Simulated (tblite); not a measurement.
## Molecular dynamics, with input and output: C6H5F3

C6H5F3, computed with GFN2-xTB Langevin dynamics, gas phase (tblite 0.8.0).

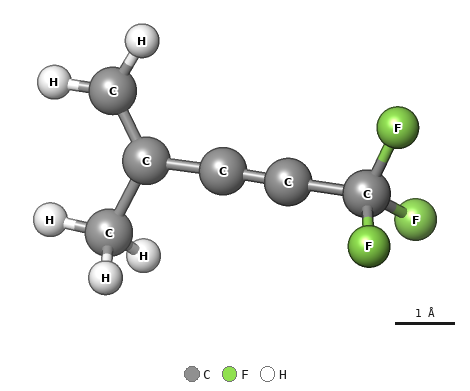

**Figure 1.** The structure as given in the input (ball-and-stick view, seen at a tilt). Bond lengths as drawn: C–C 1.20 to 1.50 Å, C–F 1.34 to 1.35 Å and C–H 1.08 to 1.09 Å.

**Input**
```
{"job": {"kind": "md", "xc": "GFN2-xTB", "basis": "xTB", "temperature": 200, "steps": 2000, "every": 50}, "charge": 0, "multiplicity": 1}
C     -1.456759     1.700954    -0.216515
C     -1.080631     0.429699    -0.098484
C     -2.016939    -0.739482    -0.134828
C      0.284911     0.101402     0.070907
C      1.438078    -0.211843     0.216152
C      2.833883    -0.566008     0.391143
F      3.050458    -1.231419     1.539826
F      3.633855     0.513708     0.416644
F      3.287386    -1.355589    -0.598754
H     -0.745457     2.507964    -0.186367
H     -2.492191     1.964930    -0.345466
H     -1.944980    -1.307682     0.791443
H     -3.040684    -0.400881    -0.266847
H     -1.751608    -1.406226    -0.954189
```

The first line tells a small driver script what to run in tblite; the rest is the geometry in Å.

Run as:
```bash
OMP_NUM_THREADS=1 python <driver script> task.json out
```

**Log**
```
t/fs     T/K      E/eV
    0.0   154.9   -802.98770
   25.0   107.9   -802.81103
   50.0   190.0   -802.67304
   75.0   212.9   -802.59282
  100.0   283.7   -802.55396
  125.0   253.6   -802.61216
  150.0   273.9   -802.62221
  175.0   217.1   -802.55564
  200.0   208.9   -802.55820
  225.0   160.7   -802.47584
  250.0   250.6   -802.61904
  275.0   227.8   -802.49944
  300.0   242.1   -802.62577
  325.0   190.8   -802.59386
  350.0   246.7   -802.64534
  375.0   161.7   -802.58660
  400.0   223.6   -802.55358
  425.0   211.2   -802.48790
  450.0   321.7   -802.67515
  475.0   228.7   -802.50936
  500.0   237.4   -802.56479
  525.0   185.5   -802.63154
  550.0   272.5   -802.68622
  575.0   200.1   -802.56560
  600.0   256.5   -802.70051
  625.0   177.4   -802.58828
  650.0   305.9   -802.72873
  675.0   180.3   -802.43783
  700.0   412.5   -802.71038
  725.0   204.5   -802.29739
  750.0   296.5   -802.56785
  775.0   222.1   -802.51382
  800.0   276.3   -802.60845
  825.0   217.2   -802.65075
  850.0   276.2   -802.67895
  875.0   210.3   -802.53433
  900.0   341.1   -802.68821
  925.0   173.1   -802.38233
  950.0   220.7   -802.57646
  975.0   280.7   -802.66551
 1000.0   177.8   -802.43462
```

**Trajectory as extended XYZ (Å, eV, eV/Å), 15 of the 41 frames kept, from step=0 to step=40**
```
14
Properties=species:S:1:pos:R:3:forces:R:3 step=0 time_fs=0.0 energy=-802.98770 temperature=154.9
C    -1.4568    1.7010   -0.2165    0.0003  -0.0021   0.0059
C    -1.0806    0.4297   -0.0985    0.0022  -0.0016  -0.0089
C    -2.0169   -0.7395   -0.1348   -0.0012  -0.0008   0.0009
C     0.2849    0.1014    0.0709   -0.0015   0.0033   0.0014
C     1.4381   -0.2118    0.2162    0.0007  -0.0007   0.0006
C     2.8339   -0.5660    0.3911   -0.0020   0.0029  -0.0013
F     3.0505   -1.2314    1.5398    0.0001   0.0009  -0.0051
F     3.6339    0.5137    0.4166    0.0023   0.0001   0.0026
F     3.2874   -1.3556   -0.5988   -0.0025  -0.0019   0.0033
H    -0.7455    2.5080   -0.1864    0.0006  -0.0011   0.0015
H    -2.4922    1.9649   -0.3455    0.0014   0.0008  -0.0024
H    -1.9450   -1.3077    0.7914    0.0036   0.0000   0.0041
H    -3.0407   -0.4009   -0.2668   -0.0024  -0.0001  -0.0023
H    -1.7516   -1.4062   -0.9542   -0.0016   0.0002  -0.0003
14
Properties=species:S:1:pos:R:3:forces:R:3 step=3 time_fs=75.0 energy=-802.59282 temperature=212.9
C    -1.4879    1.6366   -0.4972   -2.0453   0.7435   0.1840
C    -1.0381    0.4454   -0.1904    0.1822  -1.9081   0.3271
C    -1.8903   -0.7806    0.0757    0.0154  -0.9571  -0.1943
C     0.3418    0.1853    0.0206   -0.8422   0.1986  -0.1954
C     1.4525   -0.1723    0.2951   -1.0166  -0.3144  -0.3232
C     2.7957   -0.5831    0.4196    1.3002   0.2229   0.1594
F     3.0471   -1.2883    1.5329    0.0684   0.0020  -0.0282
F     3.5432    0.5523    0.4874    0.5226  -0.4301  -0.0582
F     3.2583   -1.3297   -0.6133   -0.1315   0.3540   0.3083
H    -0.7944    2.4177   -0.5059    0.6337   1.1503  -0.3265
H    -2.5754    1.9192   -0.5664    1.3762  -0.6012  -0.0959
H    -2.0831   -0.7598    1.1692   -0.5450  -0.0127  -0.7797
H    -2.7835   -0.8135   -0.5997    0.5458   0.3200   1.0709
H    -1.3866   -1.7796   -0.0820   -0.0639   1.2322  -0.0484
14
Properties=species:S:1:pos:R:3:forces:R:3 step=6 time_fs=150.0 energy=-802.62221 temperature=273.9
C    -1.2240    1.5684   -0.8281   -0.8983   1.2078   0.0932
C    -1.0209    0.4247   -0.1826   -0.2263   0.2606   0.5361
C    -2.0874   -0.5824    0.1476   -1.1597  -0.0187  -1.6736
C     0.3015    0.0998    0.1669   -0.1210  -0.0064  -0.0536
C     1.4623   -0.0725    0.4255   -0.2547  -0.2843  -0.1739
C     2.8155   -0.5777    0.4548   -0.5571   1.0195   0.5808
F     3.0589   -1.2964    1.5348    0.2288  -0.7384   0.7830
F     3.6863    0.4326    0.4850    0.6446   0.3837  -0.2072
F     3.0692   -1.3220   -0.5956    0.4174  -0.6388  -0.9081
H    -0.4651    2.3424   -0.9715   -0.2024  -0.6529  -0.0721
H    -2.2508    1.8942   -1.0748    0.7290  -0.3595  -0.0022
H    -2.8246   -0.3326    0.9417    1.0964  -0.0355  -0.1605
H    -2.7608   -0.6002   -0.7856    0.9055  -0.4178   1.1324
H    -1.5919   -1.5521    0.2904   -0.6022   0.2809   0.1258
14
Properties=species:S:1:pos:R:3:forces:R:3 step=9 time_fs=225.0 energy=-802.47584 temperature=160.7
C    -1.2423    1.5777   -0.9048    1.3902   0.2699   1.1251
C    -1.0346    0.5402   -0.0428   -0.6420   0.0738  -1.7229
C    -2.1945   -0.4172    0.2729   -0.2053   1.4244   1.1754
C     0.3037    0.1160    0.2146   -2.4337   0.8715  -0.1778
C     1.4027   -0.2797    0.4318    2.2564  -0.1220   1.0092
C     2.8213   -0.6242    0.4734    0.4948   0.0817  -0.5883
F     3.2679   -1.3471    1.5357   -0.5315   0.6410  -0.9374
F     3.6889    0.4732    0.3683   -1.2211  -1.3819   0.1328
F     2.9897   -1.3769   -0.6610    0.7305   0.2250   0.6952
H    -0.3965    2.2742   -1.2064   -1.1653  -1.1207   0.3925
H    -2.2367    1.9157   -1.1661    0.2341  -0.2236  -0.0062
H    -2.4547   -0.3990    1.3858    0.4624  -0.0050  -1.3342
H    -3.0916   -0.0273   -0.2704    0.7692  -0.6919   0.4075
H    -1.9240   -1.4317    0.0171   -0.1389  -0.0422  -0.1708
14
Properties=species:S:1:pos:R:3:forces:R:3 step=11 time_fs=275.0 energy=-802.49944 temperature=227.8
C    -1.0900    1.5336   -0.8983    0.2887   0.2670  -0.1575
C    -1.1038    0.4672   -0.1136    1.5434  -0.4539   0.1500
C    -2.1380   -0.3801    0.4624   -0.7736  -1.9195  -1.6322
C     0.2090    0.0255    0.2315    1.9008  -0.2074   0.0717
C     1.3952   -0.2303    0.3668   -1.2815   0.3180  -0.3685
C     2.8105   -0.5665    0.4094   -0.1105  -1.3359  -0.0951
F     3.0938   -1.2799    1.5672    0.1555   0.9228  -1.1118
F     3.6112    0.4866    0.2699   -0.0209  -0.0761   0.5781
F     3.1852   -1.3987   -0.6377   -0.4582   0.4383   0.8932
H    -0.0995    1.9595   -1.0728   -0.6692   0.1173  -0.3071
H    -1.9643    1.9505   -1.3538   -0.0902   0.2050   0.0406
H    -1.8841   -0.6527    1.4327    0.5718  -0.3791   1.8202
H    -3.0774    0.0815    0.4906   -1.3970   0.7482  -0.1722
H    -2.2762   -1.3876   -0.0709    0.3408   1.3553   0.2906
14
Properties=species:S:1:pos:R:3:forces:R:3 step=14 time_fs=350.0 energy=-802.64534 temperature=246.7
C    -1.3359    1.5158   -0.9604    0.6850   0.4164  -0.1350
C    -1.0819    0.4075   -0.2927    0.7396  -1.1765   0.7409
C    -2.1461   -0.5501    0.1751   -0.7660   0.0381  -1.0174
C     0.2664    0.0360    0.0509   -2.4653   0.6787  -0.9676
C     1.3409   -0.3714    0.3485    3.0468  -0.9181   0.5259
C     2.7972   -0.5858    0.5269    0.4188  -0.2017  -0.4044
F     3.2039   -1.1704    1.6698   -0.6422   0.4105   0.1046
F     3.4640    0.5670    0.3885   -0.1910   0.8150   0.6406
F     3.4293   -1.3223   -0.4168   -0.8747  -0.6222  -0.4173
H    -0.5632    2.1527   -1.3690   -0.0862  -0.0664   0.2189
H    -2.3363    1.8242   -1.0772   -0.7964   0.2457  -0.4008
H    -1.8985   -1.0361    1.0948    0.1962  -0.2369   0.3818
H    -3.0930   -0.0299    0.2679   -0.0778   0.3791   0.3946
H    -2.4210   -1.3121   -0.5888    0.8132   0.2382   0.3352
14
Properties=species:S:1:pos:R:3:forces:R:3 step=17 time_fs=425.0 energy=-802.48790 temperature=211.2
C    -1.2424    1.4709   -1.0988    0.6980  -0.7020   0.4498
C    -1.0787    0.3148   -0.4307    1.1563   1.5033  -1.0013
C    -2.0693   -0.7167   -0.1940   -1.6496  -0.0731   2.9350
C     0.2782    0.0410   -0.0314   -2.6569   0.4023  -0.4878
C     1.3441   -0.2449    0.4048    3.1662  -0.3860   0.3932
C     2.7990   -0.5075    0.6190   -0.9370   0.5578   0.1950
F     2.9964   -1.0668    1.8109    0.1198   0.0312   0.5704
F     3.5984    0.5712    0.5195   -0.4540   0.5553   0.4560
F     3.3389   -1.3214   -0.2561   -0.0554  -1.1790  -1.0491
H    -0.3599    2.0997   -1.1459   -0.4814   0.2033  -0.3317
H    -2.1532    1.7222   -1.6011   -0.1019   0.2462   0.1458
H    -1.7588   -1.1939    0.7637   -0.5079   0.1559  -0.2718
H    -3.1623   -0.4229   -0.0915    1.4417   0.2650  -0.1243
H    -2.0715   -1.4925   -0.8690    0.2620  -1.5801  -1.8791
14
Properties=species:S:1:pos:R:3:forces:R:3 step=20 time_fs=500.0 energy=-802.56479 temperature=237.4
C    -1.2176    1.5635   -1.1491    1.1002  -1.5815   0.8735
C    -1.0380    0.3608   -0.5246   -0.1364   2.1846  -1.2446
C    -1.9968   -0.7702   -0.3553    0.5189   0.5390  -0.6976
C     0.2654    0.1188   -0.0921    1.6645  -0.4725   0.7675
C     1.3989   -0.0755    0.2953    0.8216  -0.1438   0.0942
C     2.7867   -0.5036    0.6866   -0.5961   0.1741  -0.4358
F     2.7516   -1.0663    1.9326    0.3337   0.4218  -0.9830
F     3.7763    0.4242    0.6396   -0.9707   0.1939   0.6679
F     3.2731   -1.3994   -0.2003   -0.5294  -0.5441   0.3322
H    -0.3447    2.2280   -1.2838   -1.0087  -0.3669   0.1235
H    -2.1767    1.7778   -1.5321   -0.5160   0.5246  -0.3829
H    -2.2079   -0.8390    0.6886   -0.6354  -0.1559   0.5984
H    -2.8823   -0.6511   -1.0012    0.4454  -0.2065   0.5232
H    -1.3755   -1.6218   -0.6085   -0.4914  -0.5666  -0.2367
14
Properties=species:S:1:pos:R:3:forces:R:3 step=23 time_fs=575.0 energy=-802.56560 temperature=200.1
C    -1.4398    1.5694   -1.0297    0.7851   1.8619  -0.4349
C    -1.0041    0.4437   -0.5330    0.2140  -2.1780   0.5559
C    -1.8625   -0.8376   -0.4263    1.0652   0.5644  -3.1845
C     0.3316    0.2546   -0.1107    2.0545  -0.7858   0.6134
C     1.4639   -0.0639    0.2443   -2.9336   0.8419  -0.4725
C     2.7334   -0.5295    0.6611    2.2872  -0.0344   0.8657
F     2.8599   -0.9948    1.9509   -0.7728   0.1402  -0.7064
F     3.7549    0.3722    0.5978   -0.5148   0.5808  -0.0225
F     3.1946   -1.4972   -0.1272   -0.2389  -0.8840  -0.3205
H    -0.7729    2.4372   -1.1867   -0.4972  -0.6204   0.2670
H    -2.4472    1.7060   -1.3009   -0.8280   0.0801  -0.3433
H    -2.0005   -1.1279    0.5619   -0.1574  -0.6409   1.3559
H    -2.7895   -0.6527   -0.9633   -0.3470   0.2204   0.4720
H    -1.4069   -1.6473   -1.0966   -0.1163   0.8536   1.3548
14
Properties=species:S:1:pos:R:3:forces:R:3 step=26 time_fs=650.0 energy=-802.72873 temperature=305.9
C    -1.5021    1.4205   -0.9930   -1.4932   1.7535  -1.0197
C    -1.0029    0.2793   -0.6080    0.2639  -1.6426   1.0305
C    -1.8461   -0.9831   -0.4046    0.1920   0.8486  -0.9531
C     0.3426    0.1625   -0.1659   -0.4464  -0.0515  -0.1490
C     1.4364   -0.0168    0.2961    1.7132  -0.3953   0.1118
C     2.8309   -0.4424    0.6660   -1.3620   0.4162  -0.0952
F     2.8493   -0.8178    1.9593    0.2697   0.1227  -0.1616
F     3.7682    0.5208    0.4989   -0.5248  -0.6559   0.0175
F     3.1773   -1.5302   -0.0532    0.1780   0.4460   0.1263
H    -0.9546    2.3422   -1.0036    0.4132   0.0499  -0.0729
H    -2.5318    1.5683   -1.3810    0.7470  -0.4837   0.5122
H    -1.5583   -1.4501    0.5235    0.0399  -0.2569   0.0853
H    -2.8810   -0.6173   -0.3361    0.2722  -0.5775  -0.1769
H    -1.6947   -1.6756   -1.2647   -0.2628   0.4265   0.7449
14
Properties=species:S:1:pos:R:3:forces:R:3 step=29 time_fs=725.0 energy=-802.29739 temperature=204.5
C    -1.4301    1.3711   -0.9779    0.7716  -0.0412  -0.9806
C    -1.0326    0.1612   -0.5277    0.3180   2.8808   0.1916
C    -1.9641   -0.9637   -0.4642    3.2730  -1.5850   3.0268
C     0.3044    0.0434   -0.0332   -3.9753   0.1342  -1.2718
C     1.4413   -0.1081    0.2153    3.7793  -0.8214   0.8496
C     2.8055   -0.4356    0.6402   -0.2306   0.9041  -0.8477
F     2.9080   -0.5892    1.9261   -0.1809  -0.4395   1.9069
F     3.6809    0.5576    0.3725    0.0586   0.0566  -0.5603
F     3.2744   -1.5553    0.0887    0.0432  -0.1988  -0.4225
H    -0.7008    2.1864   -1.1649   -0.7023  -0.6322   0.4757
H    -2.3988    1.4990   -1.4743    0.4280  -0.0460   0.5590
H    -1.6095   -1.6057    0.4349   -1.2546   0.9972  -0.6794
H    -2.9421   -0.6636   -0.4566   -2.0828   0.2462  -0.0492
H    -1.6104   -1.5837   -1.2096   -0.2452  -1.4551  -2.1983
14
Properties=species:S:1:pos:R:3:forces:R:3 step=31 time_fs=775.0 energy=-802.51382 temperature=222.1
C    -1.3997    1.4730   -0.9950   -0.7010   0.2173   0.2720
C    -0.9977    0.2753   -0.5755   -1.0866  -0.2031  -0.0483
C    -1.8244   -0.9778   -0.4764   -1.9700   0.3855  -2.3659
C     0.2982    0.0866   -0.1715    2.6928  -0.6895   0.9588
C     1.3660   -0.2555    0.3058   -1.0611   0.3248  -1.3571
C     2.7347   -0.4690    0.6342    1.9182  -0.4854   0.8494
F     2.8753   -0.6015    1.9606   -0.1518   0.0145   0.7431
F     3.5802    0.5477    0.3265   -0.5234  -0.0543  -0.3730
F     3.3877   -1.5943    0.1737   -0.9800   0.6119  -0.3767
H    -0.7865    2.3503   -0.9940    0.4516  -0.0446  -0.0203
H    -2.4290    1.6992   -1.2189   -0.0948  -0.3116  -0.2190
H    -2.0658   -1.3102    0.5002    0.1363   0.0532   1.0510
H    -2.8595   -0.6805   -0.9597    1.8158  -0.9538   0.6300
H    -1.3665   -1.8663   -0.9969   -0.4458   1.1351   0.2558
14
Properties=species:S:1:pos:R:3:forces:R:3 step=34 time_fs=850.0 energy=-802.67895 temperature=276.2
C    -1.3797    1.5324   -0.8915    0.9141  -0.4885   1.0904
C    -1.0175    0.2531   -0.6242   -1.0852   1.0190  -0.1014
C    -1.9409   -0.9497   -0.5906   -0.3464  -0.3739  -0.4070
C     0.3081    0.0515   -0.2462    2.3819  -1.0109   0.8881
C     1.4393   -0.2324    0.1265   -0.8264  -0.0567  -0.5551
C     2.7896   -0.5177    0.6330    0.1588   1.4330   0.9812
F     2.7670   -0.6153    1.9988   -0.2392  -0.2864  -0.3782
F     3.6438    0.5537    0.4519   -0.5328  -0.6144  -0.3839
F     3.4308   -1.5927    0.1979   -0.3822   0.0219  -0.2994
H    -0.7063    2.3765   -0.6503   -0.3293  -0.7861  -0.5702
H    -2.3775    1.8038   -1.1066   -0.6811   0.0565  -0.3225
H    -2.3974   -1.1129    0.4096    0.4998   0.3196  -0.5076
H    -2.7803   -0.8696   -1.3058    0.4102   0.3387   0.3248
H    -1.4205   -1.8799   -0.8696    0.0576   0.4283   0.2409
14
Properties=species:S:1:pos:R:3:forces:R:3 step=37 time_fs=925.0 energy=-802.38233 temperature=173.1
C    -1.3785    1.5462   -0.8508    1.7908  -0.2507   1.8873
C    -0.9876    0.3035   -0.5165   -0.3201   0.9967  -0.3515
C    -1.8409   -0.8790   -0.5029    0.5440  -2.7897  -0.2088
C     0.3478    0.0556   -0.2410    1.8527  -0.4913   0.3614
C     1.5007   -0.2644   -0.0218   -1.9700   0.6495  -0.5601
C     2.7376   -0.4797    0.6140    2.0792  -0.7131   0.2440
F     2.5912   -0.6695    1.9288   -0.1828   0.0157   0.5259
F     3.6684    0.4703    0.4708   -0.2001   1.1494   0.0233
F     3.4452   -1.5474    0.1802   -0.5020  -0.8018  -0.2455
H    -0.7040    2.3562   -0.5666   -0.1173  -0.1514  -0.8317
H    -2.3809    1.7809   -0.8394   -1.8013   0.4191  -0.5567
H    -1.5252   -1.7142    0.2001   -0.2426   1.3664  -0.2642
H    -2.8798   -0.7253   -0.4293   -1.0932   0.6145   0.5010
H    -1.7353   -1.4006   -1.4528    0.1628  -0.0134  -0.5245
14
Properties=species:S:1:pos:R:3:forces:R:3 step=40 time_fs=1000.0 energy=-802.43462 temperature=177.8
C    -1.3742    1.6516   -0.9609    0.6304   0.2249   1.1680
C    -1.0061    0.4078   -0.7032    2.8604  -0.4329   0.5862
C    -1.6356   -0.8931   -0.8392   -1.5436  -2.5436  -0.3786
C     0.3654    0.1941   -0.2357   -1.5824   0.3684  -0.9944
C     1.4496   -0.1995    0.0792    1.7739  -0.2788   1.1092
C     2.7481   -0.5081    0.7381   -0.8009  -1.1077  -0.2925
F     2.6010   -0.9027    2.0352   -0.1362   0.3692  -0.5073
F     3.6001    0.5004    0.7305    0.1816   0.1831  -0.0684
F     3.3534   -1.5850    0.1403   -0.2207   0.7215   0.1430
H    -0.6231    2.4118   -0.7648   -0.3447   0.0573  -0.2425
H    -2.3819    1.9498   -0.9553   -0.8634   0.2380  -0.7494
H    -1.3474   -1.6837   -0.0812   -0.2823   1.3158  -0.3056
H    -2.7310   -0.7873   -0.8522    0.2150  -0.0949   0.1712
H    -1.4024   -1.4632   -1.7787    0.1131   0.9797   0.3611
```

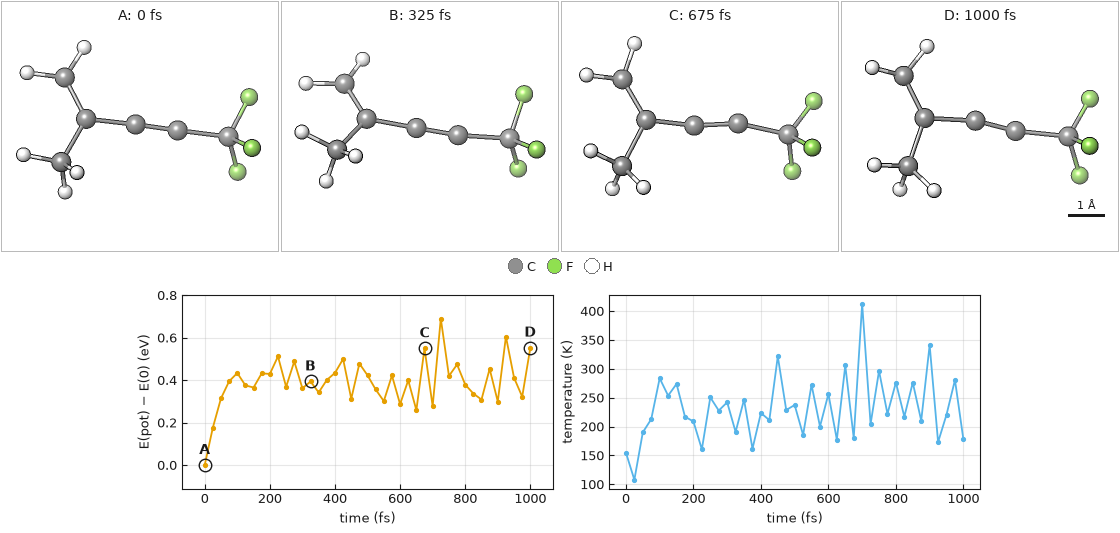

**Figure 2.** Frames of the molecular dynamics (ball-and-stick, seen at a tilt) above the curves, on which the letters mark them. The trajectory kept here has 41 frames over 1000 fs. The temperature starts at 155 K, ranges from 108 to 412 K and averages 244 K over the second half. The potential energy ends 0.553 eV above its first value. After an unweighted best fit of the last frame on the first, the root-mean-square displacement is 0.29 Å, and H12 has moved furthest (0.63 Å).

**Key numbers**

```tsv
quantity	value
outcome	finished
mean temperature over the second half	244 K
trajectory	41 frames kept, 1000 fs
hardware	1 CPU thread, shared host
wall time	33 s
peak memory	0.19 GiB
```
